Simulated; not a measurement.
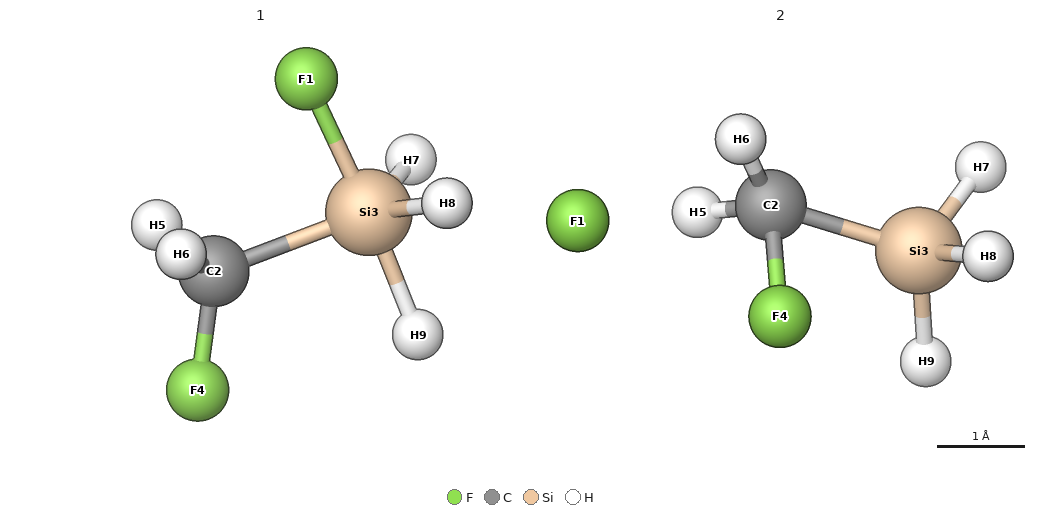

Two geometries of CH5F2Si (charge −1) (started from a transition state, displaced along its imaginary mode), drawn at one scale. One is the start of a relaxation, the other its converged end. A ball-and-stick model, seen at a tilt.

Computed with an electronic-structure code, RKS PBE0-D4/def2-TZVPD. Set-up: force threshold 0.005 eV/Å; at most 200 steps.

Which geometry has the lower energy?

Answer. Structure 1 is the relaxed one. After 29 accepted moves (30 points after the start) the energy has fallen by 237.4 kJ/mol. The largest force component goes from 0.74 to 0.0012 eV/Å. The line search rejected the trial step at point 23 of the run, counted from 0. F1 moves most after the best rigid fit: 3.36 Å. By element the largest moves are F 3.36 Å, H 1.46 Å, C 0.88 Å, Si 0.61 Å. Near-neighbour distances that change, for instance: F1–Si3 4.144 → 1.761 Å, Si3–F4 2.055 → 2.861 Å, C2–Si3 1.817 → 1.931 Å, C2–F4 1.487 → 1.410 Å. New bonds form, among them: F1–Si3 (4.14 → 1.76 Å). Among the angles between lasting bonds that change: Si3–C2–F4 76.2° → 116.9°, C2–Si3–H9 112.4° → 92.1°, H8–Si3–H9 111.5° → 92.3°. The run took 83 s on 4 threads of Arm Neoverse V1, on a shared host.
